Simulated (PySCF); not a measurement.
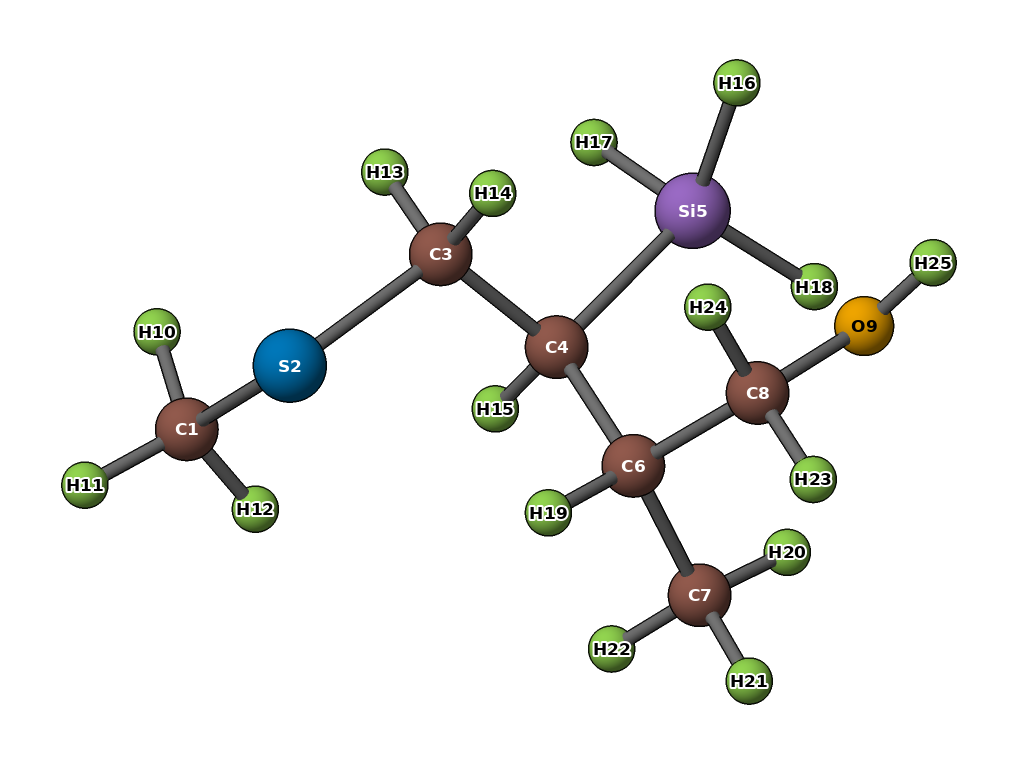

The questions are on Mulliken charges. The computed structure is the end point of a GFN2-xTB optimisation. No frequency run is at hand to confirm it as a minimum. Properties computed with PBE0/pcSseg-1, gas phase (PySCF 2.14.0).

**Which atom carries the highest charge (most positive or least negative)?**

Si5 (0.56 e).

**And the lowest?**

C4 (−0.51 e).

Give the Mulliken charges atom by atom.

```json
{"atom": "C1", "value (e)": "−0.38"}
{"atom": "S2", "value (e)": "−0.06"}
{"atom": "C3", "value (e)": "−0.28"}
{"atom": "C4", "value (e)": "−0.51"}
{"atom": "Si5", "value (e)": "0.56"}
{"atom": "C6", "value (e)": "−0.33"}
{"atom": "C7", "value (e)": "−0.19"}
{"atom": "C8", "value (e)": "0.10"}
{"atom": "O9", "value (e)": "−0.46"}
{"atom": "H10", "value (e)": "0.14"}
{"atom": "H11", "value (e)": "0.15"}
{"atom": "H12", "value (e)": "0.15"}
{"atom": "H13", "value (e)": "0.16"}
{"atom": "H14", "value (e)": "0.16"}
{"atom": "H15", "value (e)": "0.15"}
{"atom": "H16", "value (e)": "−0.11"}
{"atom": "H17", "value (e)": "−0.12"}
{"atom": "H18", "value (e)": "−0.08"}
{"atom": "H19", "value (e)": "0.14"}
{"atom": "H20", "value (e)": "0.12"}
{"atom": "H21", "value (e)": "0.11"}
{"atom": "H22", "value (e)": "0.11"}
{"atom": "H23", "value (e)": "0.11"}
{"atom": "H24", "value (e)": "0.11"}
{"atom": "H25", "value (e)": "0.25"}
```

Mulliken values depend strongly on the basis set and can even reverse the polarity of a bond. The geometry is semi-empirical. Around Si such bond lengths and angles can be off by a tenth of an ångström or more and by several degrees, and values that hang on the shape move with them.

Cost: the PBE0/pcSseg-1 NMR shielding run behind this (25 atoms in its input) took 65 s (wall time) on one thread of Arm Neoverse V1, with a peak memory of 1.1 GiB. The host was shared with other jobs, which can slow a run.
